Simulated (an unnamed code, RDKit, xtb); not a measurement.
**Which structure has the formula CH3ClFSi2?**

Task: start from the formula CH3ClFSi2 (odd number of electrons), draw up candidate structures, narrow them down in stages, and characterise the one that lies lowest at 298.15 K.

Plan: many cheap relaxations first (GFN2-xTB), then density-functional screening, relaxation at B3LYP/6-31G*, vibrations and a final energy. The numbers are computed, not measured.

5 further runs of the same task are left out: 5 set aside as unsound or not needed.

## 1. Candidates

All bonding patterns within simple valence rules are listed by program: one Lewis structure each, at most two rings and one unusual centre or charged pair. O–O, O–halogen and N–halogen bonds and N–N–N chains are not drawn. That gives 90 candidates.

c007 C=[Si](Cl)[SiH]F; c014 C/[Si]=[Si](\F)Cl; c024 F/C([SiH2])=[SiH]\Cl; c027 F[Si]1[SiH2][C@@H]1Cl; c044 F/C(Cl)=[Si]/[SiH3]; c058 F[C@H](Cl)[SiH]=[SiH]; c081 F[SiH]/[SiH]=C/Cl; c095 F/C=[Si](/[SiH2])Cl; c124 C/[Si](Cl)=[Si]/F; c128 F[C@@H]1[SiH2][Si]1Cl; c137 F/C=[SiH]/[SiH]Cl; c143 F/[SiH]=[Si]/CCl; c144 F[SiH2]C(=[SiH])Cl; c149 F[SiH2]/[C]=[SiH]\Cl; c170 F/C=[Si]/[SiH2]Cl; c199 F/C([SiH2])=[SiH]/Cl; c234 F[Si@@H]1[CH][Si@@H]1Cl; c255 F[C@@H]1[SiH][Si@@H]1Cl; c261 [CH]=[Si](Cl)[SiH2]F; c268 F[SiH2]/[Si]=C\Cl; c269 F[Si]1C[Si@@H]1Cl; c274 F/[Si]([SiH2])=C/Cl; c286 F[Si@]1(Cl)C[SiH]1; c334 F[Si](=[SiH])CCl; c340 F[Si@]1(Cl)[CH][SiH2]1; c353 F/[Si]=[SiH]/CCl; c363 FC[Si](=[SiH])Cl; c378 F/[Si]([SiH3])=[C]\Cl; c379 F/[Si]=[SiH]\CCl; c389 C=[Si][Si@H](F)Cl; c401 [CH]=[Si](F)[SiH2]Cl; c410 F/[SiH]=C(\[SiH2])Cl; c413 F[Si@H](Cl)C=[SiH]; c418 F[SiH2]/[SiH]=[C]\Cl; c424 F[Si@@H]1[SiH2][C]1Cl; c441 F/[Si]=C(/[SiH3])Cl; c443 F[C@H]1[SiH][Si@@H]1Cl; c444 F/[SiH]=C(/[SiH2])Cl; c460 C=[Si](F)[SiH]Cl; c462 F[SiH2]/[SiH]=[C]/Cl; and 50 more.

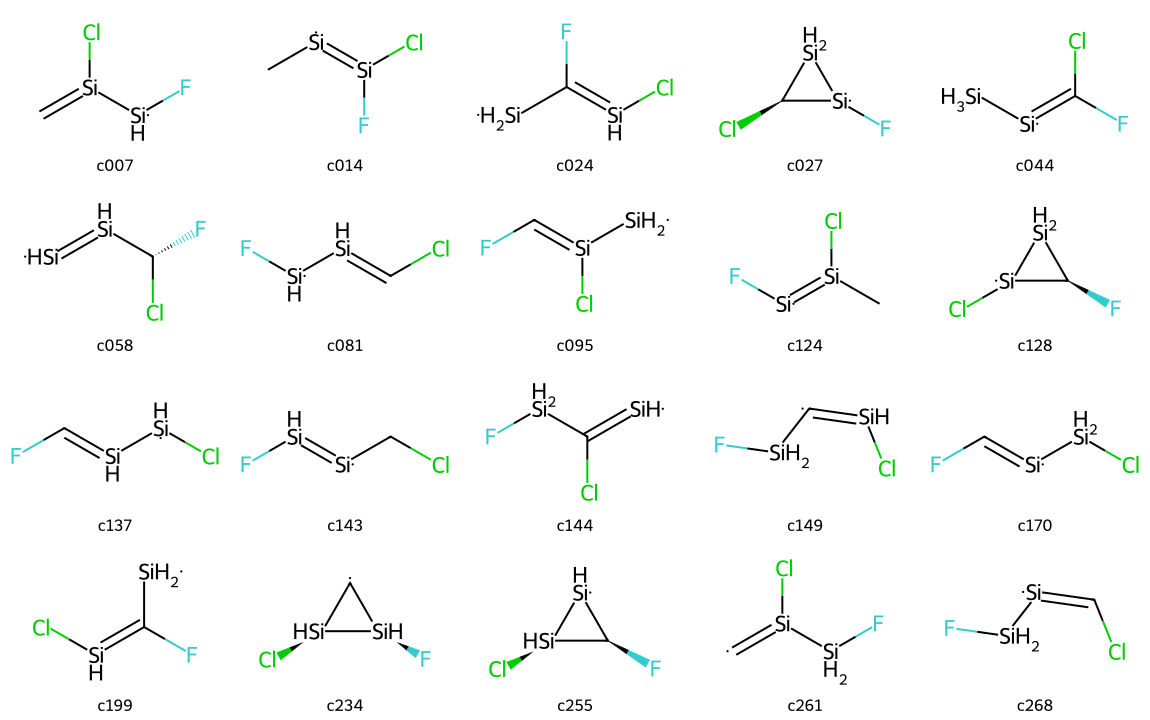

Structural formulas of the candidates (the first 20).

Candidates are built by distance geometry, with a force field where one applies, in up to four conformers (letters a to d). 6 starts with atoms placed at random are added, to find patterns that the rules miss.

## 2. Search with GFN2-xTB

All 218 starts are relaxed the same way. One of them, c081a (enumerated, embedded by distance geometry and MMFF94), in full:

Input file start.xyz:

```xyz
8
c081a
C      0.679071    -1.265928     1.307198
Cl     1.988512    -2.201374     1.714116
F      0.581805     1.474750    -1.564734
Si     0.681594    -0.096304    -1.899921
Si    -0.298448    -1.331590    -0.217156
H     -0.062295    -0.314058    -3.216200
H     -1.716684    -0.882307     0.005510
H      0.427606    -0.527540     2.046238
```

Launch:

```console
$ xtb start.xyz --gfn 2 --opt --uhf 1
```

What it wrote, cut to the lines that bear on the results:

```text
* xtb version 6.7.1
[...]
          :  # basis functions                  41          :
[...]
          :  # electrons                        29          :
[...]
          :  Hamiltonian                  GFN2-xTB          :
[...]
          :  net charge                          0          :
          :  unpaired electrons                  1          :
[...]
   *** convergence criteria satisfied after 24 iterations ***
[...]
   *** GEOMETRY OPTIMIZATION CONVERGED AFTER 66 ITERATIONS ***
[...]
   *** convergence criteria satisfied after 3 iterations ***
[...]
         ::                     SUMMARY                     ::
         :::::::::::::::::::::::::::::::::::::::::::::::::::::
         :: total energy             -16.358554678041 Eh    ::
         :: gradient norm              0.000650560948 Eh/a0 ::
         :: HOMO-LUMO gap              1.684390429597 eV    ::
         ::.................................................::
         :: SCC energy               -16.448092454667 Eh    ::
         :: -> isotropic ES            0.032988606597 Eh    ::
         :: -> anisotropic ES         -0.003969176202 Eh    ::
         :: -> anisotropic XC          0.002123225594 Eh    ::
         :: -> dispersion             -0.006684873377 Eh    ::
         :: repulsion energy           0.089537776626 Eh    ::
         :: add. restraining           0.000000000000 Eh    ::
         :: total charge               0.000000000000 e     ::
         :::::::::::::::::::::::::::::::::::::::::::::::::::::
[...]
        15        1.0000           -0.3097756              -8.4294 (HOMO)
        16                         -0.2478754              -6.7450 (LUMO)
[...]
          | TOTAL ENERGY              -16.358554678041 Eh   |
          | GRADIENT NORM               0.000650560948 Eh/α |
          | HOMO-LUMO GAP               1.684390429597 eV   |
           -------------------------------------------------
[...]
```

## 3. The minima found

218 of the 218 relaxations converged; 97 ended on a minimum already found. 121 distinct structures remain, the lowest 22 here:

```
label             start        SMILES after     spin  energy (kcal/mol)           note
c467a             drawn   C/[Si](F)=[Si]\Cl  doublet                0.0               
c865b             drawn   C/[Si](Cl)=[Si]\F  doublet                0.7               
c864b             drawn   C/[Si](F)=[Si]/Cl  doublet                5.0               
c124a             drawn   C/[Si](Cl)=[Si]/F  doublet                5.0               
c535b             drawn   C/[Si]=[Si](/F)Cl  doublet                8.4               
c014a             drawn   C/[Si]=[Si](\F)Cl  doublet                9.9               
c567a             drawn   F[Si@@H]1C[Si]1Cl  doublet               18.6               
c583b             drawn   F[SiH2]/C=[Si]\Cl  doublet               20.5               
c269c             drawn   F[Si]1C[Si@@H]1Cl  doublet               21.0               
c567b  drawn and random   F[Si@@H]1C[Si]1Cl  doublet               22.6               
c389c             drawn   C=[Si][Si@H](F)Cl  doublet               22.6               
c389b             drawn   C=[Si][Si@H](F)Cl  doublet               22.6               
c007b             drawn    C=[Si](Cl)[SiH]F  doublet               22.7               
c007a             drawn    C=[Si](Cl)[SiH]F  doublet               22.9               
c847a             drawn   F[SiH][CH][SiH]Cl  doublet               23.1               
c234b             drawn   F[SiH][CH][SiH]Cl  doublet               23.5  bonds changed
c460b             drawn    C=[Si](F)[SiH]Cl  doublet               23.6               
c825a             drawn   F[SiH]/C=[SiH]\Cl  doublet               23.7               
c413b             drawn  F[Si@H](Cl)C=[SiH]  doublet               25.1               
c269b             drawn   F[Si]1C[Si@@H]1Cl  doublet               25.2               
c805a             drawn    C=[SiH][Si](F)Cl  doublet               26.1               
 c849            random    C=[SiH][Si](F)Cl  doublet               26.2
```

GFN2-xTB has no spin polarisation, so it can't rank spin states and is rough for open shells.

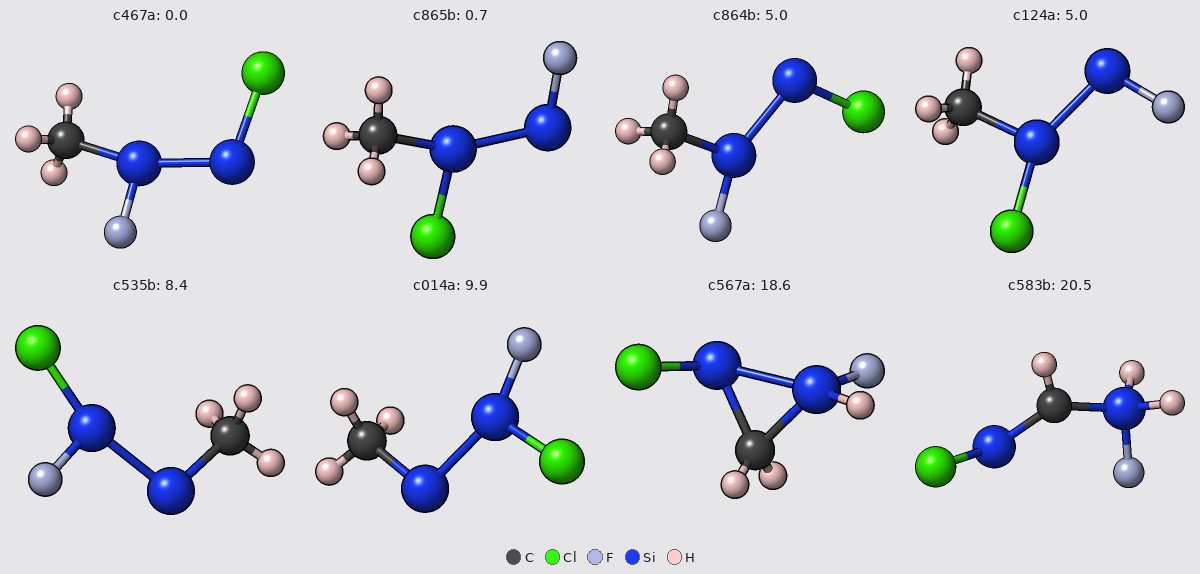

The 8 lowest minima that did not fall apart, with their GFN2-xTB energies in kcal/mol.

## 4. Second filter: single points

A choice of the minima (the low ones first, few conformers of a pattern, up to a cap) and the lowest that fell apart get a single point at r2SCAN-D4/def2-SVP on the tight-binding geometry, and one at HF/STO-3G for comparison. Within 25 kcal/mol but not screened, among others: c460b, c825a. The first, c467a:

Input file input.yaml:

```yaml
crystal:
  periodic: [false, false, false]
  atoms:
    - {symbol: C, position_ang: [-0.014162, 0.688476, 0.061176]}
    - {symbol: Cl, position_ang: [2.562741, -3.392423, 0.417990]}
    - {symbol: F, position_ang: [-1.148762, -1.159279, -1.563121]}
    - {symbol: Si, position_ang: [0.158450, -1.120911, -0.568951]}
    - {symbol: Si, position_ang: [0.910432, -3.188087, -0.902112]}
    - {symbol: H, position_ang: [-0.923665, 0.816693, 0.650447]}
    - {symbol: H, position_ang: [0.826042, 0.994115, 0.682826]}
    - {symbol: H, position_ang: [-0.077853, 1.383924, -0.777218]}
basis:
  gaussian: {orbitals: def2-SVP}
total_charge: 0
magnetization: {spin_polarized: true, initial_magnetization: 1}
hamiltonian: {xc: {name: r2SCAN}, dispersion: d4}
scf: {lower_state_search: "off"}
output: {orbitals: {seedname: orbitals}}
```

Launch:

```console
$ dft run input.yaml --threads 2 --pin off --max-ram 4350MiB --events-out events.jsonl --progress --plain --runs-dir runs
```

What it wrote, cut to the lines that bear on the results:

```text
Warning: RAYON_NUM_THREADS=2 ignored (pool sized by the plan → 2); use --threads N
Functional definition: r2SCAN
  name "r2SCAN"
[...]
1067 factors; their error is unknown
[...]
mean field -32065.53053587 eV, -1178.3865123961 hartree, gradient 8.2e-6 eV, S^2 0.759384; 0 other end points of the search recorded, 0 dependent functions left out
reference -32065.53054637 eV, -1178.3865127819 hartree; 32, 31 occupied and 65, 66 virtual orbitals, 1067 factors
Total energy: -32065.58319480 eV, -1178.3884475761 hartree
Checks for a lower state left out: stability, starts, cluster_reference, orbital_swaps, neighbouring_geometries, increment
```

It took 3.9 s on 2 threads of Intel Xeon Platinum 8259CL at 2.50GHz (Skylake/Cascade Lake), shared host; peak memory 0.15 GiB.

Relative energies in kcal/mol, each column from its lowest structure that stays in one piece:

```
label               SMILES     spin  GFN2-xTB  HF/STO-3G  r2SCAN-D4/def2-SVP
c864b    C/[Si](F)=[Si]/Cl  doublet       5.0        6.1                 0.0
c467a    C/[Si](F)=[Si]\Cl  doublet       0.0        6.4                 0.5
c865b    C/[Si](Cl)=[Si]\F  doublet       0.7        0.0                 1.0
c124a    C/[Si](Cl)=[Si]/F  doublet       5.0        1.1                 1.1
c567a    F[Si@@H]1C[Si]1Cl  doublet      18.6       12.6                 3.2
c269c    F[Si]1C[Si@@H]1Cl  doublet      21.0       12.1                 3.8
c014a    C/[Si]=[Si](\F)Cl  doublet       9.9       12.7                 4.0
c535b    C/[Si]=[Si](/F)Cl  doublet       8.4       15.6                 5.4
c567b    F[Si@@H]1C[Si]1Cl  doublet      22.6       18.5                 8.0
c583b    F[SiH2]/C=[Si]\Cl  doublet      20.5        3.8                10.8
c234b    F[SiH][CH][SiH]Cl  doublet      23.5       25.7                11.3
c847a    F[SiH][CH][SiH]Cl  doublet      23.1       28.8                12.2
c389c    C=[Si][Si@H](F)Cl  doublet      22.6       18.6                18.6
c007b     C=[Si](Cl)[SiH]F  doublet      22.7       22.1                18.7
c007a     C=[Si](Cl)[SiH]F  doublet      22.9       22.5                19.0
c389b    C=[Si][Si@H](F)Cl  doublet      22.6       19.6                19.3
 c243  Cl.[CH][Si](F)[SiH]  doublet     106.7      129.9               108.0
```

Measured from c864b, GFN2-xTB misplaces c269c by 12 kcal/mol against r2SCAN-D4/def2-SVP, so minima dropped on its energies alone could hide the lowest isomer.

## 5. A second chance for lost patterns

Some ordinary bonding patterns rearranged or fell apart under GFN2-xTB. Their starts are relaxed at r2SCAN-D4/def2-SVP instead (label ending in r). The first, c128ar:

Input file input.yaml:

```yaml
crystal:
  periodic: [false, false, false]
  atoms:
    - {symbol: C, position_ang: [0.099516, -0.128012, -0.912503]}
    - {symbol: Cl, position_ang: [2.872731, -0.328529, 0.584130]}
    - {symbol: F, position_ang: [0.146003, 1.264079, -0.708623]}
    - {symbol: Si, position_ang: [-0.746996, -1.145108, 0.331545]}
    - {symbol: Si, position_ang: [1.630393, -0.948038, -0.928675]}
    - {symbol: H, position_ang: [-0.409236, -0.211170, -1.886792]}
    - {symbol: H, position_ang: [-1.067044, -2.533905, -0.081519]}
    - {symbol: H, position_ang: [-0.217505, -1.092210, 1.722821]}
basis:
  gaussian: {orbitals: def2-SVP}
magnetization: {spin_polarized: true, initial_magnetization: 1}
hamiltonian: {xc: r2scan, dispersion: d4}
relax: {f_tol: 0.01}
output: {orbitals: {seedname: orbitals}}
```

Launch:

```console
$ dft run input.yaml --threads 2 --pin off --max-ram 4350MiB --events-out events.jsonl --progress --plain --runs-dir runs
```

What it wrote, cut to the lines that bear on the results:

```text
Warning: RAYON_NUM_THREADS=2 ignored (pool sized by the plan → 2); use --threads N
[...]
[... 2 set-up lines as earlier in the session ...]
[...]
1067 factors; their error is unknown
[...]
mean field -32062.24920929 eV, -1178.2659258684 hartree, gradient 7.0e-6 eV, S^2 0.760629; 3 other end points of the search recorded, 0 dependent functions left out
[...]
reference -32062.24921956 eV, -1178.2659262458 hartree; 32, 31 occupied and 65, 66 virtual orbitals, 1067 factors
[...]
Atom 3 at    -0.289603    -1.481409     0.282207 Å, force     0.002318     0.005859    -0.003073 eV/Å
Atom 4 at     1.705747    -1.076940    -0.858566 Å, force     0.001125     0.000998     0.000746 eV/Å
Atom 5 at    -0.443786    -0.253714    -1.897231 Å, force    -0.004248    -0.001661    -0.003013 eV/Å
Atom 6 at    -1.459014    -2.328938    -0.084605 Å, force    -0.001460    -0.002277     0.000620 eV/Å
Atom 7 at    -0.259415    -1.098576     1.718617 Å, force    -0.000919    -0.000053     0.000483 eV/Å
Dipole moment:    -0.323946    -0.301416    -0.159100 e Å
```

It took 1.9 min on 2 threads of Intel Xeon Platinum 8259CL at 2.50GHz (Skylake/Cascade Lake), shared host; peak memory 0.31 GiB.

Energies at r2SCAN-D4/def2-SVP after that relaxation, from the lowest structure of the screen (which was not relaxed at this level):

```
 label                   SMILES     spin  energy (kcal/mol)
c128ar    F[C@@H]1[SiH2][Si]1Cl  doublet               48.0
c255ar  F[C@@H]1[SiH][Si@@H]1Cl  doublet               50.5
```

## 6. Third filter: density-functional geometries

6 candidates are relaxed at B3LYP/6-31G* (chosen among the lowest in one piece). The first, c864b:

Input file input.yaml:

```yaml
crystal:
  periodic: [false, false, false]
  atoms:
    - symbol: C
      position_ang: [-0.234194, 0.554569, -0.260053]
    - symbol: Cl
      position_ang: [2.169472, -4.035941, -0.535575]
    - symbol: F
      position_ang: [-1.520613, -1.702729, 0.437756]
    - symbol: Si
      position_ang: [-0.001103, -1.325455, -0.109074]
    - symbol: Si
      position_ang: [2.046576, -1.948585, -0.722056]
    - symbol: H
      position_ang: [-0.667270, 0.967815, 0.646343]
    - symbol: H
      position_ang: [-0.900472, 0.803010, -1.081763]
    - symbol: H
      position_ang: [0.710902, 1.053942, -0.437021]
basis:
  gaussian: {orbitals: 6-31G_st_-spherical.json}
magnetization: {spin_polarized: true, initial_magnetization: 1}
hamiltonian: {xc: {name: B3LYP}}
relax: {f_tol: 0.003}
```

The basis set 6-31G* is read from a file made from the Basis Set Exchange's data (not shown).

Launch:

```console
$ dft run input.yaml --threads 2 --pin off --max-ram 4350MiB --events-out events.jsonl --progress --plain --runs-dir runs
```

What it wrote, cut to the lines that bear on the results:

```text
Warning: RAYON_NUM_THREADS=2 ignored (pool sized by the plan → 2); use --threads N
[...]
Functional definition: B3LYP
  name "B3LYP"
[...]
939 factors; integrals over basis functions are off by at most 3.8e-4 eV
[...]
mean field -32081.10093324 eV, -1178.9587139453 hartree, gradient 7.6e-5 eV, S^2 0.753905; 2 other end points of the search recorded, 0 dependent functions left out
[...]
Atom 3 at     0.163793    -1.171280    -0.206800 Å, force     0.000236     0.000744     0.000202 eV/Å
Atom 4 at     2.268898    -2.074944    -0.693350 Å, force    -0.001239     0.000025     0.000380 eV/Å
Atom 5 at    -0.637468     0.987735     0.736839 Å, force     0.000535     0.000389    -0.000068 eV/Å
Atom 6 at    -1.095437     0.836389    -0.967355 Å, force     0.000158    -0.000168    -0.000044 eV/Å
Atom 7 at     0.577960     1.262306    -0.534623 Å, force     0.001341     0.000699    -0.000299 eV/Å
Dipole moment:    -0.232151     0.812483    -0.010580 e Å
```

Run time: 81 s. Hardware: 2 threads of Intel Xeon Platinum 8259CL at 2.50GHz (Skylake/Cascade Lake), shared host; peak memory 0.3 GiB.

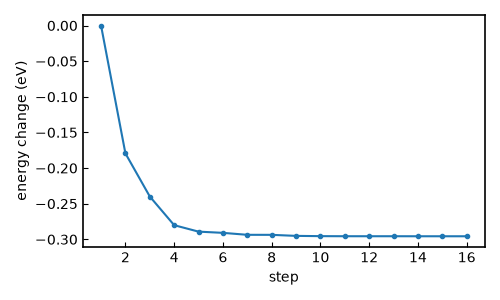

Energy along the run, all evaluated steps.

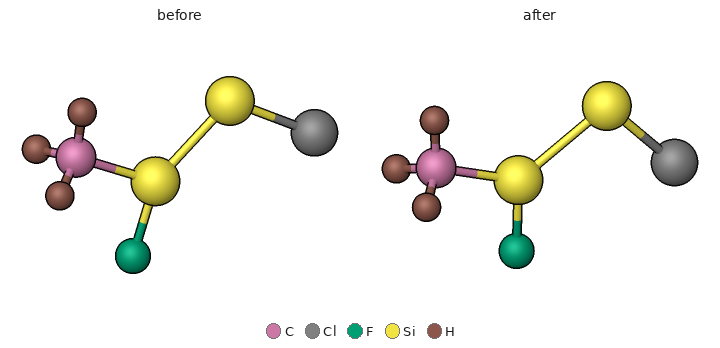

Before and after, at one scale.

After the run. Bond lengths: C1–Si4 1.882 Å, F3–Si4 1.620 Å, Cl2–Si5 2.145 Å, Si4–Si5 2.342 Å, C1–H6 1.097 Å, C1–H7 1.097 Å, C1–H8 1.095 Å. Angles: C1–Si4–F3 107.5°, C1–Si4–Si5 125.8°, F3–Si4–Si5 126.7°, Cl2–Si5–Si4 97.7°, Si4–C1–H6 110.5°, Si4–C1–H7 110.6°, Si4–C1–H8 110.7°, H6–C1–H7 107.7°, H6–C1–H8 108.6°, H7–C1–H8 108.6°.

## 7. Ranking at B3LYP/6-31G*

```
label     spin  r2SCAN-D4/def2-SVP (kcal/mol)  B3LYP/6-31G*, relaxed (kcal/mol)  time
c467a  doublet                            0.5                               0.0  77 s
c864b  doublet                            0.0                               1.3  81 s
c865b  doublet                            1.0                               2.7  65 s
c124a  doublet                            1.1                               3.3  56 s
c567a  doublet                            3.2                               8.3  61 s
c269c  doublet                            3.8                              10.7  56 s
```

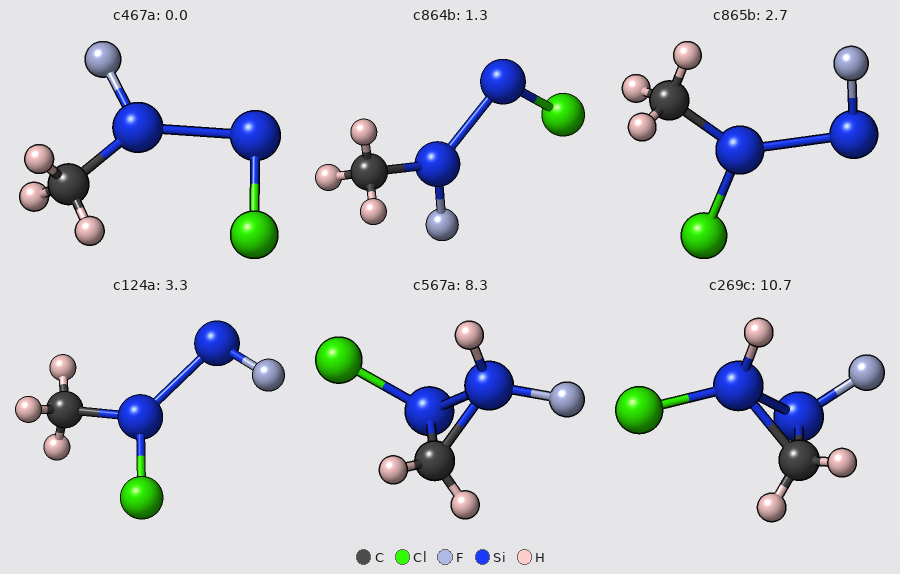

The relaxed structures, with energies at B3LYP/6-31G* in kcal/mol.

## 8. Vibrations and thermal terms

The lowest few in one piece go on as finalists (c567a, c269c drop out). Harmonic vibrations at B3LYP/6-31G* test each finalist and give the zero-point energy and the thermal terms. The first, c467a:

Input file input.yaml:

```yaml
crystal:
  periodic: [false, false, false]
  atoms:
    - {symbol: C, position_ang: [0.100851, 0.477245, 0.068282]}
    - {symbol: Cl, position_ang: [2.449798, -2.497354, 0.574002]}
    - {symbol: F, position_ang: [-1.496751, -1.013136, -1.733078]}
    - {symbol: Si, position_ang: [-0.168100, -1.162294, -0.811923]}
    - {symbol: Si, position_ang: [0.955737, -3.212825, -0.827044]}
    - {symbol: H, position_ang: [-0.767860, 0.720880, 0.691734]}
    - {symbol: H, position_ang: [0.990961, 0.425221, 0.701697]}
    - {symbol: H, position_ang: [0.228587, 1.284772, -0.662633]}
basis:
  gaussian: {orbitals: 6-31G_st_-spherical.json}
magnetization: {spin_polarized: true, initial_magnetization: 1}
hamiltonian: {xc: {name: B3LYP}}
scf: {lower_state_search: "off"}
phonons: {}
```

The basis set 6-31G* is read from a file made from the Basis Set Exchange's data (not shown).

Launch:

```console
$ dft run input.yaml --threads 2 --pin off --max-ram 4350MiB --events-out events.jsonl --progress --plain --runs-dir runs
```

What it wrote, cut to the lines that bear on the results:

```text
Warning: RAYON_NUM_THREADS=2 ignored (pool sized by the plan → 2); use --threads N
[... 2 set-up lines as earlier in the session ...]
[...]
938 factors; integrals over basis functions are off by at most 3.9e-4 eV
[...]
mean field -32081.45399866 eV, -1178.9716888602 hartree, gradient 3.2e-6 eV, S^2 0.753666; 0 other end points of the search recorded, 0 dependent functions left out
[...]
Atom 6 at     0.990961     0.425221     0.701697 Å, force    -0.000680     0.000091    -0.000447 eV/Å
Atom 7 at     0.228587     1.284772    -0.662633 Å, force     0.000260    -0.000297     0.000204 eV/Å
Dipole moment:    -0.270510     0.489015     0.002342 e Å
Vibrations: 65.97 87.49 88.20 121.95 193.08 230.07 406.25 442.42 706.79 722.27 806.46 906.80 1312.72 1477.53 1480.19 3047.85 3119.41 3153.02 cm⁻¹, zero-point energy 1.138700 eV
Checks for a lower state left out: stability, starts, cluster_reference, orbital_swaps, neighbouring_geometries, increment
```

It took 2.2 min on 2 threads of Intel Xeon Platinum 8259CL at 2.50GHz (Skylake/Cascade Lake), shared host; peak memory 0.23 GiB.

## 9. Zero-point energy and free-energy terms

At 298.15 K and 1 atm, ideal gas, rigid rotor and harmonic oscillator:

```
label                    SMILES     spin  point group  lowest mode (cm⁻¹)  zero-point (kcal/mol)  G − E (kcal/mol)
c467a  [CH3][Si]([F])[Si][Cl] ‡  doublet           Cs                  66                   26.3               4.4
c864b  [CH3][Si]([F])[Si][Cl] ‡  doublet           Cs                  58                   26.2               4.2
c865b  [CH3][Si]([Cl])[Si][F] ‡  doublet           Cs                  27                   26.1               3.6
c124a  [CH3][Si]([Cl])[Si][F] ‡  doublet           Cs                  16                   26.2               3.4
```

‡ marks the bonded skeleton alone, with all bonds drawn single: no Lewis structure was assigned that passes a check against the bond lengths.

(Part 1 of 2 ends here.)
